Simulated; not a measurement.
**SiH$_{2}$Cl$_{3}$OF: molecular dynamics (part 1 of 3)**

System: SiH$_{2}$Cl$_{3}$OF.
Method: RKS B3LYP-D4/def2-SVP.

It belongs to a series of runs on one base structure; here: dynamics from the highest image of the converged band. Figures and captions count atoms from 1; the log counts them from 0 in places.

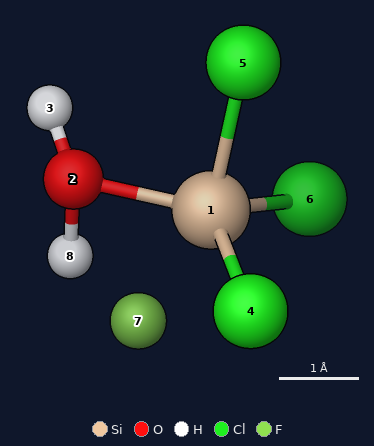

Fig. 1: The starting structure (ball-and-stick view, seen at a tilt; atoms are numbered from 1 in the order of the input).

## The input
```yaml
crystal:
  periodic: [false, false, false]
  atoms:
    - { symbol: Si, position_ang: [0.120377, -0.254075, 0.000598] }
    - { symbol: O, position_ang: [0.04313, -0.096199, 1.789399] }
    - { symbol: H, position_ang: [-0.753824, 0.23318, 2.231337] }
    - { symbol: Cl, position_ang: [1.874435, 0.361454, -0.869753] }
    - { symbol: Cl, position_ang: [-1.094479, 1.455363, -0.264061] }
    - { symbol: Cl, position_ang: [-1.045468, -1.638127, -0.993297] }
    - { symbol: F, position_ang: [1.033066, -1.715207, 0.834528] }
    - { symbol: H, position_ang: [0.564463, -1.131989, 1.77885] }
basis:
  gaussian: { orbitals: def2-SVP }
hamiltonian:
  xc: b3lyp
  dispersion: d4
md:
  timestep: 0.5
  n_steps: 200
  ensemble: nve
  temperature: 300.0
  initial_velocities: maxwell_boltzmann
  seed: 6644
```

Machine: 4 threads of Arm Neoverse V1, 24 GiB of memory available, shared host.

Launched with:
```bash
dft run input.yaml --threads 4 --pin off --max-ram 5120MiB --backend cpu --events-out ev --progress --plain --runs-dir out
```

## Log
```
Engine: dft, aarch64-unknown-linux-gnu
Functional definition: B3LYP
  parameter a0 = 0.2
  parameter ax = 0.72
  parameter ac = 0.81
  exchange = (1 - a0 - ax)*slater_x + ax*b88_x + a0*exact_x
  correlation = (1 - ac)*vwn_rpa_c + ac*lyp_c
1081 factors; integrals over basis functions are off by at most 4.1e-4 eV
mean field evaluation 1: about -50225.6815 eV, gradient 5.1e1 eV
mean field evaluation 2: about -50220.6315 eV, gradient 7.5e1 eV
mean field evaluation 4: about -50230.0957 eV, gradient 2.3e0 eV
mean field evaluation 8: about -50230.1053 eV, gradient 5.0e-2 eV
mean field -50230.10534804 eV, -1845.9223243520 hartree, gradient 1.6e-5 eV, S^2 0.000000; 0 other end points of the search recorded, 0 dependent functions left out
the calculation of the forces begins
reference -50230.10557709 eV, -1845.9223327696 hartree; 42, 42 occupied and 68, 68 virtual orbitals, 1081 factors
md step     0: t =     0.00 fs  T =   300.0 K  F+E_penalty+E_count = -50230.58584942 eV  E_kin = 0.232668 eV  conserved = -50230.35318143 eV  (25 SCF iters)
these checks for a lower state are left out or cut short: starts, cluster_reference, orbital_swaps, neighbouring_geometries, increment
1081 factors; integrals over basis functions are off by at most 4.1e-4 eV
mean field evaluation 16: about -50230.0985 eV, gradient 1.1e0 eV
mean field -50230.10205083 eV, -1845.9222031818 hartree, gradient 7.8e-5 eV, S^2 0.000000; 0 other end points of the search recorded, 0 dependent functions left out
the calculation of the forces begins
reference -50230.10227962 eV, -1845.9222115900 hartree; 42, 42 occupied and 68, 68 virtual orbitals, 1081 factors
md step     1: t =     0.50 fs  T =   295.8 K  F+E_penalty+E_count = -50230.58255473 eV  E_kin = 0.229437 eV  conserved = -50230.35311751 eV  (24 SCF iters)
[... from here on the SCF iterations and repeated set-up lines of each step are left out, up to the last step ...]
md step     2: t =     1.00 fs  T =   284.3 K  F+E_penalty+E_count = -50230.57338168 eV  E_kin = 0.220512 eV  conserved = -50230.35286961 eV  (24 SCF iters)
md step     3: t =     1.50 fs  T =   270.4 K  F+E_penalty+E_count = -50230.56226559 eV  E_kin = 0.209700 eV  conserved = -50230.35256561 eV  (24 SCF iters)
md step     4: t =     2.00 fs  T =   259.8 K  F+E_penalty+E_count = -50230.55390332 eV  E_kin = 0.201503 eV  conserved = -50230.35239998 eV  (24 SCF iters)
md step     5: t =     2.50 fs  T =   255.8 K  F+E_penalty+E_count = -50230.55083813 eV  E_kin = 0.198352 eV  conserved = -50230.35248622 eV  (24 SCF iters)
md step     6: t =     3.00 fs  T =   256.6 K  F+E_penalty+E_count = -50230.55178370 eV  E_kin = 0.199026 eV  conserved = -50230.35275819 eV  (25 SCF iters)
md step     7: t =     3.50 fs  T =   257.3 K  F+E_penalty+E_count = -50230.55260032 eV  E_kin = 0.199572 eV  conserved = -50230.35302787 eV  (24 SCF iters)
md step     8: t =     4.00 fs  T =   252.7 K  F+E_penalty+E_count = -50230.54909319 eV  E_kin = 0.195957 eV  conserved = -50230.35313642 eV  (24 SCF iters)
md step     9: t =     4.50 fs  T =   240.4 K  F+E_penalty+E_count = -50230.53945338 eV  E_kin = 0.186406 eV  conserved = -50230.35304700 eV  (25 SCF iters)
md step    10: t =     5.00 fs  T =   221.9 K  F+E_penalty+E_count = -50230.52492018 eV  E_kin = 0.172093 eV  conserved = -50230.35282735 eV  (25 SCF iters)
md step    11: t =     5.50 fs  T =   201.4 K  F+E_penalty+E_count = -50230.50881511 eV  E_kin = 0.156231 eV  conserved = -50230.35258393 eV  (24 SCF iters)
md step    12: t =     6.00 fs  T =   183.7 K  F+E_penalty+E_count = -50230.49490661 eV  E_kin = 0.142499 eV  conserved = -50230.35240810 eV  (24 SCF iters)
md step    13: t =     6.50 fs  T =   172.3 K  F+E_penalty+E_count = -50230.48594917 eV  E_kin = 0.133595 eV  conserved = -50230.35235410 eV  (24 SCF iters)
md step    14: t =     7.00 fs  T =   168.1 K  F+E_penalty+E_count = -50230.48279583 eV  E_kin = 0.130361 eV  conserved = -50230.35243475 eV  (24 SCF iters)
md step    15: t =     7.50 fs  T =   169.6 K  F+E_penalty+E_count = -50230.48418373 eV  E_kin = 0.131562 eV  conserved = -50230.35262210 eV  (25 SCF iters)
md step    16: t =     8.00 fs  T =   173.2 K  F+E_penalty+E_count = -50230.48719339 eV  E_kin = 0.134345 eV  conserved = -50230.35284889 eV  (24 SCF iters)
md step    17: t =     8.50 fs  T =   174.5 K  F+E_penalty+E_count = -50230.48834980 eV  E_kin = 0.135334 eV  conserved = -50230.35301594 eV  (24 SCF iters)
md step    18: t =     9.00 fs  T =   170.4 K  F+E_penalty+E_count = -50230.48519265 eV  E_kin = 0.132169 eV  conserved = -50230.35302323 eV  (25 SCF iters)
md step    19: t =     9.50 fs  T =   161.1 K  F+E_penalty+E_count = -50230.47778373 eV  E_kin = 0.124952 eV  conserved = -50230.35283174 eV  (24 SCF iters)
md step    20: t =    10.00 fs  T =   150.5 K  F+E_penalty+E_count = -50230.46921537 eV  E_kin = 0.116694 eV  conserved = -50230.35252113 eV  (26 SCF iters)
md step    21: t =    10.50 fs  T =   144.5 K  F+E_penalty+E_count = -50230.46430875 eV  E_kin = 0.112033 eV  conserved = -50230.35227573 eV  (23 SCF iters)
md step    22: t =    11.00 fs  T =   147.7 K  F+E_penalty+E_count = -50230.46681260 eV  E_kin = 0.114551 eV  conserved = -50230.35226210 eV  (22 SCF iters)
md step    23: t =    11.50 fs  T =   160.5 K  F+E_penalty+E_count = -50230.47693350 eV  E_kin = 0.124443 eV  conserved = -50230.35249090 eV  (23 SCF iters)
md step    24: t =    12.00 fs  T =   178.4 K  F+E_penalty+E_count = -50230.49118142 eV  E_kin = 0.138374 eV  conserved = -50230.35280719 eV  (24 SCF iters)
md step    25: t =    12.50 fs  T =   195.5 K  F+E_penalty+E_count = -50230.50465530 eV  E_kin = 0.151632 eV  conserved = -50230.35302324 eV  (25 SCF iters)
md step    26: t =    13.00 fs  T =   207.4 K  F+E_penalty+E_count = -50230.51388986 eV  E_kin = 0.160843 eV  conserved = -50230.35304661 eV  (24 SCF iters)
md step    27: t =    13.50 fs  T =   213.3 K  F+E_penalty+E_count = -50230.51834568 eV  E_kin = 0.165440 eV  conserved = -50230.35290522 eV  (24 SCF iters)
md step    28: t =    14.00 fs  T =   215.8 K  F+E_penalty+E_count = -50230.52007935 eV  E_kin = 0.167387 eV  conserved = -50230.35269264 eV  (25 SCF iters)
md step    29: t =    14.50 fs  T =   219.0 K  F+E_penalty+E_count = -50230.52233993 eV  E_kin = 0.169834 eV  conserved = -50230.35250629 eV  (26 SCF iters)
md step    30: t =    15.00 fs  T =   226.4 K  F+E_penalty+E_count = -50230.52803097 eV  E_kin = 0.175617 eV  conserved = -50230.35241435 eV  (26 SCF iters)
md step    31: t =    15.50 fs  T =   240.0 K  F+E_penalty+E_count = -50230.53859443 eV  E_kin = 0.186147 eV  conserved = -50230.35244772 eV  (23 SCF iters)
md step    32: t =    16.00 fs  T =   259.0 K  F+E_penalty+E_count = -50230.55349886 eV  E_kin = 0.200900 eV  conserved = -50230.35259930 eV  (26 SCF iters)
md step    33: t =    16.50 fs  T =   280.5 K  F+E_penalty+E_count = -50230.57036489 eV  E_kin = 0.217543 eV  conserved = -50230.35282213 eV  (26 SCF iters)
md step    34: t =    17.00 fs  T =   300.1 K  F+E_penalty+E_count = -50230.58574475 eV  E_kin = 0.232714 eV  conserved = -50230.35303043 eV  (26 SCF iters)
md step    35: t =    17.50 fs  T =   313.8 K  F+E_penalty+E_count = -50230.59650153 eV  E_kin = 0.243383 eV  conserved = -50230.35311820 eV  (26 SCF iters)
md step    36: t =    18.00 fs  T =   320.3 K  F+E_penalty+E_count = -50230.60144715 eV  E_kin = 0.248438 eV  conserved = -50230.35300912 eV  (25 SCF iters)
md step    37: t =    18.50 fs  T =   322.0 K  F+E_penalty+E_count = -50230.60243520 eV  E_kin = 0.249708 eV  conserved = -50230.35272769 eV  (25 SCF iters)
md step    38: t =    19.00 fs  T =   324.2 K  F+E_penalty+E_count = -50230.60388433 eV  E_kin = 0.251458 eV  conserved = -50230.35242589 eV  (26 SCF iters)
md step    39: t =    19.50 fs  T =   332.8 K  F+E_penalty+E_count = -50230.61042628 eV  E_kin = 0.258126 eV  conserved = -50230.35230078 eV  (25 SCF iters)
md step    40: t =    20.00 fs  T =   350.1 K  F+E_penalty+E_count = -50230.62396845 eV  E_kin = 0.271531 eV  conserved = -50230.35243702 eV  (25 SCF iters)
md step    41: t =    20.50 fs  T =   373.5 K  F+E_penalty+E_count = -50230.64243938 eV  E_kin = 0.289707 eV  conserved = -50230.35273285 eV  (25 SCF iters)
md step    42: t =    21.00 fs  T =   397.5 K  F+E_penalty+E_count = -50230.66128964 eV  E_kin = 0.308300 eV  conserved = -50230.35298960 eV  (26 SCF iters)
md step    43: t =    21.50 fs  T =   417.0 K  F+E_penalty+E_count = -50230.67646536 eV  E_kin = 0.323399 eV  conserved = -50230.35306633 eV  (25 SCF iters, 3 dispersion substeps)
md step    44: t =    22.00 fs  T =   430.2 K  F+E_penalty+E_count = -50230.68660218 eV  E_kin = 0.333650 eV  conserved = -50230.35295177 eV  (26 SCF iters, 3 dispersion substeps)
md step    45: t =    22.50 fs  T =   439.1 K  F+E_penalty+E_count = -50230.69330710 eV  E_kin = 0.340578 eV  conserved = -50230.35272913 eV  (25 SCF iters, 3 dispersion substeps)
md step    46: t =    23.00 fs  T =   448.0 K  F+E_penalty+E_count = -50230.69995097 eV  E_kin = 0.347445 eV  conserved = -50230.35250624 eV  (26 SCF iters, 3 dispersion substeps)
md step    47: t =    23.50 fs  T =   461.1 K  F+E_penalty+E_count = -50230.70999670 eV  E_kin = 0.357629 eV  conserved = -50230.35236817 eV  (25 SCF iters, 3 dispersion substeps)
md step    48: t =    24.00 fs  T =   481.3 K  F+E_penalty+E_count = -50230.72562683 eV  E_kin = 0.373266 eV  conserved = -50230.35236116 eV  (24 SCF iters, 3 dispersion substeps)
md step    49: t =    24.50 fs  T =   508.7 K  F+E_penalty+E_count = -50230.74698134 eV  E_kin = 0.394491 eV  conserved = -50230.35249062 eV  (24 SCF iters, 3 dispersion substeps)
md step    50: t =    25.00 fs  T =   540.7 K  F+E_penalty+E_count = -50230.77206407 eV  E_kin = 0.419342 eV  conserved = -50230.35272181 eV  (24 SCF iters, 3 dispersion substeps)
md step    51: t =    25.50 fs  T =   572.9 K  F+E_penalty+E_count = -50230.79731583 eV  E_kin = 0.444336 eV  conserved = -50230.35297993 eV  (23 SCF iters, 3 dispersion substeps)
md step    52: t =    26.00 fs  T =   600.4 K  F+E_penalty+E_count = -50230.81882979 eV  E_kin = 0.465670 eV  conserved = -50230.35315977 eV  (24 SCF iters, 3 dispersion substeps)
md step    53: t =    26.50 fs  T =   620.0 K  F+E_penalty+E_count = -50230.83400520 eV  E_kin = 0.480843 eV  conserved = -50230.35316262 eV  (24 SCF iters, 3 dispersion substeps)
md step    54: t =    27.00 fs  T =   631.9 K  F+E_penalty+E_count = -50230.84302387 eV  E_kin = 0.490061 eV  conserved = -50230.35296268 eV  (25 SCF iters, 3 dispersion substeps)
md step    55: t =    27.50 fs  T =   640.2 K  F+E_penalty+E_count = -50230.84913945 eV  E_kin = 0.496476 eV  conserved = -50230.35266334 eV  (25 SCF iters, 3 dispersion substeps)
md step    56: t =    28.00 fs  T =   650.6 K  F+E_penalty+E_count = -50230.85702522 eV  E_kin = 0.504562 eV  conserved = -50230.35246344 eV  (23 SCF iters, 3 dispersion substeps)
md step    57: t =    28.50 fs  T =   666.9 K  F+E_penalty+E_count = -50230.86977177 eV  E_kin = 0.517256 eV  conserved = -50230.35251623 eV  (24 SCF iters, 3 dispersion substeps)
md step    58: t =    29.00 fs  T =   688.3 K  F+E_penalty+E_count = -50230.88662973 eV  E_kin = 0.533834 eV  conserved = -50230.35279605 eV  (23 SCF iters, 3 dispersion substeps)
md step    59: t =    29.50 fs  T =   709.5 K  F+E_penalty+E_count = -50230.90339002 eV  E_kin = 0.550270 eV  conserved = -50230.35312042 eV  (24 SCF iters, 3 dispersion substeps)
md step    60: t =    30.00 fs  T =   724.4 K  F+E_penalty+E_count = -50230.91508960 eV  E_kin = 0.561788 eV  conserved = -50230.35330131 eV  (24 SCF iters, 3 dispersion substeps)
md step    61: t =    30.50 fs  T =   729.3 K  F+E_penalty+E_count = -50230.91887373 eV  E_kin = 0.565607 eV  conserved = -50230.35326645 eV  (24 SCF iters, 3 dispersion substeps)
md step    62: t =    31.00 fs  T =   724.8 K  F+E_penalty+E_count = -50230.91519153 eV  E_kin = 0.562127 eV  conserved = -50230.35306500 eV  (26 SCF iters, 3 dispersion substeps)
md step    63: t =    31.50 fs  T =   714.8 K  F+E_penalty+E_count = -50230.90713457 eV  E_kin = 0.554332 eV  conserved = -50230.35280292 eV  (24 SCF iters, 3 dispersion substeps)
md step    64: t =    32.00 fs  T =   704.3 K  F+E_penalty+E_count = -50230.89882270 eV  E_kin = 0.546241 eV  conserved = -50230.35258167 eV  (24 SCF iters, 3 dispersion substeps)
md step    65: t =    32.50 fs  T =   698.0 K  F+E_penalty+E_count = -50230.89378421 eV  E_kin = 0.541315 eV  conserved = -50230.35246947 eV  (25 SCF iters, 3 dispersion substeps)
md step    66: t =    33.00 fs  T =   698.0 K  F+E_penalty+E_count = -50230.89383808 eV  E_kin = 0.541345 eV  conserved = -50230.35249298 eV  (24 SCF iters, 3 dispersion substeps)
md step    67: t =    33.50 fs  T =   704.0 K  F+E_penalty+E_count = -50230.89863442 eV  E_kin = 0.545995 eV  conserved = -50230.35263991 eV  (24 SCF iters, 3 dispersion substeps)
md step    68: t =    34.00 fs  T =   713.0 K  F+E_penalty+E_count = -50230.90585463 eV  E_kin = 0.552996 eV  conserved = -50230.35285825 eV  (25 SCF iters, 3 dispersion substeps)
md step    69: t =    34.50 fs  T =   720.8 K  F+E_penalty+E_count = -50230.91205474 eV  E_kin = 0.558994 eV  conserved = -50230.35306121 eV  (25 SCF iters, 3 dispersion substeps)
md step    70: t =    35.00 fs  T =   723.2 K  F+E_penalty+E_count = -50230.91404178 eV  E_kin = 0.560892 eV  conserved = -50230.35315005 eV  (25 SCF iters, 3 dispersion substeps)
md step    71: t =    35.50 fs  T =   718.6 K  F+E_penalty+E_count = -50230.91040214 eV  E_kin = 0.557341 eV  conserved = -50230.35306129 eV  (26 SCF iters, 3 dispersion substeps)
md step    72: t =    36.00 fs  T =   708.6 K  F+E_penalty+E_count = -50230.90242662 eV  E_kin = 0.549600 eV  conserved = -50230.35282620 eV  (25 SCF iters, 3 dispersion substeps)
md step    73: t =    36.50 fs  T =   697.5 K  F+E_penalty+E_count = -50230.89357639 eV  E_kin = 0.540990 eV  conserved = -50230.35258682 eV  (26 SCF iters, 3 dispersion substeps)
md step    74: t =    37.00 fs  T =   689.6 K  F+E_penalty+E_count = -50230.88734772 eV  E_kin = 0.534833 eV  conserved = -50230.35251508 eV  (25 SCF iters, 3 dispersion substeps)
md step    75: t =    37.50 fs  T =   686.1 K  F+E_penalty+E_count = -50230.88477131 eV  E_kin = 0.532096 eV  conserved = -50230.35267517 eV  (25 SCF iters, 3 dispersion substeps)
md step    76: t =    38.00 fs  T =   684.1 K  F+E_penalty+E_count = -50230.88349604 eV  E_kin = 0.530530 eV  conserved = -50230.35296602 eV  (26 SCF iters, 3 dispersion substeps)
md step    77: t =    38.50 fs  T =   678.3 K  F+E_penalty+E_count = -50230.87926729 eV  E_kin = 0.526062 eV  conserved = -50230.35320570 eV  (25 SCF iters, 3 dispersion substeps)
md step    78: t =    39.00 fs  T =   664.5 K  F+E_penalty+E_count = -50230.86860229 eV  E_kin = 0.515336 eV  conserved = -50230.35326661 eV  (23 SCF iters, 3 dispersion substeps)
md step    79: t =    39.50 fs  T =   641.6 K  F+E_penalty+E_count = -50230.85071272 eV  E_kin = 0.497575 eV  conserved = -50230.35313798 eV  (23 SCF iters, 3 dispersion substeps)
md step    80: t =    40.00 fs  T =   612.2 K  F+E_penalty+E_count = -50230.82771530 eV  E_kin = 0.474820 eV  conserved = -50230.35289518 eV  (23 SCF iters, 3 dispersion substeps)
md step    81: t =    40.50 fs  T =   581.3 K  F+E_penalty+E_count = -50230.80350947 eV  E_kin = 0.450871 eV  conserved = -50230.35263838 eV  (24 SCF iters, 3 dispersion substeps)
md step    82: t =    41.00 fs  T =   554.1 K  F+E_penalty+E_count = -50230.78221923 eV  E_kin = 0.429769 eV  conserved = -50230.35244997 eV  (23 SCF iters, 3 dispersion substeps)
md step    83: t =    41.50 fs  T =   534.4 K  F+E_penalty+E_count = -50230.76687452 eV  E_kin = 0.414496 eV  conserved = -50230.35237827 eV  (23 SCF iters, 3 dispersion substeps)
md step    84: t =    42.00 fs  T =   523.7 K  F+E_penalty+E_count = -50230.75861858 eV  E_kin = 0.406182 eV  conserved = -50230.35243663 eV  (26 SCF iters, 3 dispersion substeps)
md step    85: t =    42.50 fs  T =   520.8 K  F+E_penalty+E_count = -50230.75649172 eV  E_kin = 0.403888 eV  conserved = -50230.35260389 eV  (23 SCF iters, 3 dispersion substeps)
md step    86: t =    43.00 fs  T =   522.2 K  F+E_penalty+E_count = -50230.75779235 eV  E_kin = 0.404968 eV  conserved = -50230.35282398 eV  (24 SCF iters, 3 dispersion substeps)
md step    87: t =    43.50 fs  T =   523.5 K  F+E_penalty+E_count = -50230.75901037 eV  E_kin = 0.406002 eV  conserved = -50230.35300882 eV  (25 SCF iters, 3 dispersion substeps)
md step    88: t =    44.00 fs  T =   521.1 K  F+E_penalty+E_count = -50230.75723775 eV  E_kin = 0.404176 eV  conserved = -50230.35306165 eV  (25 SCF iters, 3 dispersion substeps)
md step    89: t =    44.50 fs  T =   514.1 K  F+E_penalty+E_count = -50230.75166732 eV  E_kin = 0.398742 eV  conserved = -50230.35292554 eV  (25 SCF iters, 3 dispersion substeps)
md step    90: t =    45.00 fs  T =   505.1 K  F+E_penalty+E_count = -50230.74441189 eV  E_kin = 0.391770 eV  conserved = -50230.35264169 eV  (25 SCF iters, 3 dispersion substeps)
md step    91: t =    45.50 fs  T =   499.6 K  F+E_penalty+E_count = -50230.73980215 eV  E_kin = 0.387441 eV  conserved = -50230.35236117 eV  (25 SCF iters, 3 dispersion substeps)
md step    92: t =    46.00 fs  T =   502.6 K  F+E_penalty+E_count = -50230.74207029 eV  E_kin = 0.389809 eV  conserved = -50230.35226140 eV  (26 SCF iters, 3 dispersion substeps)
md step    93: t =    46.50 fs  T =   516.1 K  F+E_penalty+E_count = -50230.75269549 eV  E_kin = 0.400282 eV  conserved = -50230.35241325 eV  (25 SCF iters, 3 dispersion substeps)
md step    94: t =    47.00 fs  T =   537.2 K  F+E_penalty+E_count = -50230.76934057 eV  E_kin = 0.416615 eV  conserved = -50230.35272574 eV  (25 SCF iters, 3 dispersion substeps)
md step    95: t =    47.50 fs  T =   559.8 K  F+E_penalty+E_count = -50230.78718177 eV  E_kin = 0.434156 eV  conserved = -50230.35302533 eV  (25 SCF iters, 3 dispersion substeps)
md step    96: t =    48.00 fs  T =   578.1 K  F+E_penalty+E_count = -50230.80151282 eV  E_kin = 0.448332 eV  conserved = -50230.35318052 eV  (31 SCF iters, 3 dispersion substeps)
md step    97: t =    48.50 fs  T =   588.8 K  F+E_penalty+E_count = -50230.80979371 eV  E_kin = 0.456632 eV  conserved = -50230.35316193 eV  (30 SCF iters, 3 dispersion substeps)
md step    98: t =    49.00 fs  T =   592.1 K  F+E_penalty+E_count = -50230.81219216 eV  E_kin = 0.459172 eV  conserved = -50230.35302027 eV  (30 SCF iters, 3 dispersion substeps)
md step    99: t =    49.50 fs  T =   590.6 K  F+E_penalty+E_count = -50230.81085761 eV  E_kin = 0.458019 eV  conserved = -50230.35283817 eV  (30 SCF iters, 3 dispersion substeps)
md step   100: t =    50.00 fs  T =   587.9 K  F+E_penalty+E_count = -50230.80864468 eV  E_kin = 0.455953 eV  conserved = -50230.35269167 eV  (31 SCF iters, 3 dispersion substeps)
md step   101: t =    50.50 fs  T =   587.0 K  F+E_penalty+E_count = -50230.80787934 eV  E_kin = 0.455244 eV  conserved = -50230.35263539 eV  (31 SCF iters, 3 dispersion substeps)
md step   102: t =    51.00 fs  T =   589.0 K  F+E_penalty+E_count = -50230.80946676 eV  E_kin = 0.456773 eV  conserved = -50230.35269414 eV  (31 SCF iters, 3 dispersion substeps)
md step   103: t =    51.50 fs  T =   592.6 K  F+E_penalty+E_count = -50230.81249036 eV  E_kin = 0.459632 eV  conserved = -50230.35285787 eV  (31 SCF iters, 3 dispersion substeps)
md step   104: t =    52.00 fs  T =   594.8 K  F+E_penalty+E_count = -50230.81440096 eV  E_kin = 0.461326 eV  conserved = -50230.35307469 eV  (28 SCF iters, 3 dispersion substeps)
md step   105: t =    52.50 fs  T =   591.3 K  F+E_penalty+E_count = -50230.81187309 eV  E_kin = 0.458619 eV  conserved = -50230.35325412 eV  (30 SCF iters, 3 dispersion substeps)
```

Time and hardware: the B3LYP-D4/def2-SVP dynamics run behind this (8 atoms in its input) took 5.9 min on 4 threads of Arm Neoverse V1. The machine was shared with other jobs. The program was a development build.
